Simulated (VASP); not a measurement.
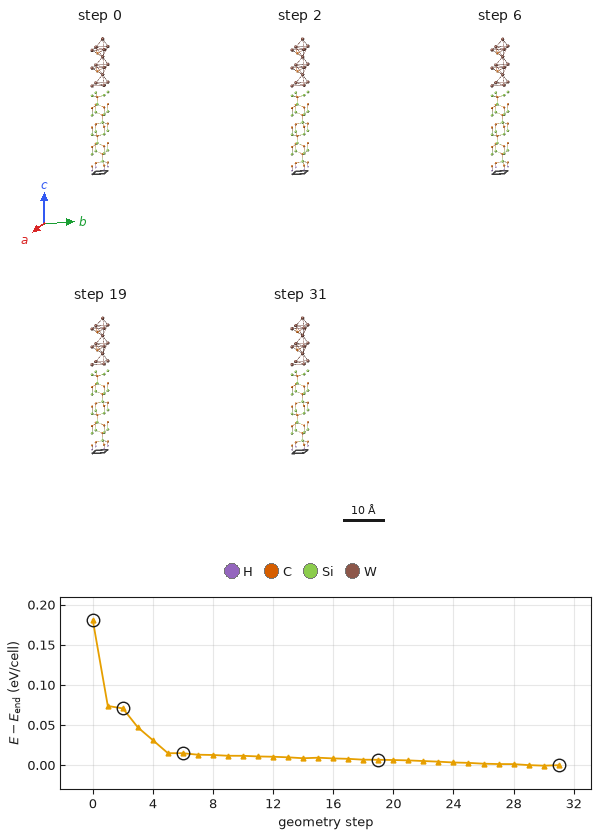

Frames of a relaxation of a slab of composition Si8HW6C10, marked on the history of the run. Style: ball-and-stick. Shown: the cell of the calculation, outlined in the plane, without the vacuum, slightly off an axis.

The run lets the atoms move in a fixed cell.

These are results of Kohn-Sham DFT of a periodic cell, PBE, VASP PAW PBE potentials, recommended in VASP 6.6.1, not measurements.

Input file:
```
ALGO     = Fast           # electronic algorithm
DIPOL    = 0.5 0.5 0.471
EDIFF    = 1E-6           # SCF threshold, eV
EDIFFG   = -0.01          # ionic threshold
ENCUT    = 520            # plane-wave cutoff, eV
GGA      = PE             # functional
IBRION   = 2              # ionic algorithm
IDIPOL   = 3            
ISIF     = 2              # what is computed and relaxed
ISMEAR   = 1              # smearing method
KPAR     = 4            
LASPH    = True           # aspherical terms in the spheres
LCHARG   = False          # write CHGCAR
LDIPOL   = True         
LREAL    = False          # projectors in reciprocal space
LWAVE    = False          # write WAVECAR
NELM     = 80             # most SCF steps
NSW      = 60             # ionic steps
PREC     = Accurate       # precision mode
SIGMA    = 0.1            # smearing width, eV
```

Launched with:
```bash
cat potpaw_PBE.64/H/POTCAR potpaw_PBE.64/C/POTCAR potpaw_PBE.64/Si/POTCAR potpaw_PBE.64/W_sv/POTCAR > POTCAR
mpirun -np 4 vasp_std > vasp.out
```

What happens along the run?

Answer. The run was cut off at its time limit before the relaxation converged, so the last structure is only a point on the way. The energy falls by 0.181 eV per cell of the calculation in 31 geometry steps. Largest force component: 1.3 eV/Å at the start, 0.2 eV/Å at the end. The largest move relative to the layer's centre is that of a W atom, 0.15 Å along the normal (+c). Largest moves by element: W 0.15 Å, C 0.11 Å, Si 0.07 Å, H 0.04 Å. The cell stays as it was. Some distances before and after: W–W 2.908 → 2.754 Å, Si–W 2.550 → 2.621 Å, W–W 2.939 → 2.991 Å, W–W 2.908 → 2.867 Å. From step 0 to 2: a W atom moves most (0.05 Å), energy −0.110 eV per cell of the calculation. From step 2 to 6: a W atom moves most (0.06 Å), energy −55.9 meV per cell of the calculation. From step 6 to 19: a W atom moves most (0.05 Å), energy −8.2 meV per cell of the calculation. From step 19 to 31: C and W atoms move most (0.06 Å), energy −6.8 meV per cell of the calculation.

```csv
step,"E − E(0), meV/atom","largest force component, eV/Å"
0,0.00,1.2538
1,-4.28,1.1490
2,-4.41,0.9115
3,-5.35,1.2536
4,-5.99,0.4660
5,-6.64,0.1659
6,-6.64,0.1425
7,-6.71,0.1255
8,-6.73,0.1043
9,-6.77,0.0635
10,-6.77,0.0875
11,-6.80,0.0860
12,-6.82,0.1044
13,-6.84,0.0928
14,-6.89,0.0873
16,-6.90,0.1644
17,-6.92,0.1394
18,-6.96,0.0800
19,-6.97,0.1378
20,-6.98,0.1105
21,-7.00,0.0975
22,-7.03,0.0665
23,-7.06,0.0530
24,-7.10,0.0884
25,-7.12,0.0747
27,-7.18,0.1168
28,-7.18,0.0997
29,-7.23,0.0927
30,-7.26,0.0852
31,-7.24,0.1954
```

Cost: the PBE relaxation behind this (25 atoms in its input) was stopped at its time limit after 2.8 h of wall time on 4 MPI ranks of Intel Xeon Platinum 8559C (Emerald Rapids). The host was shared with other jobs, which can slow a run.
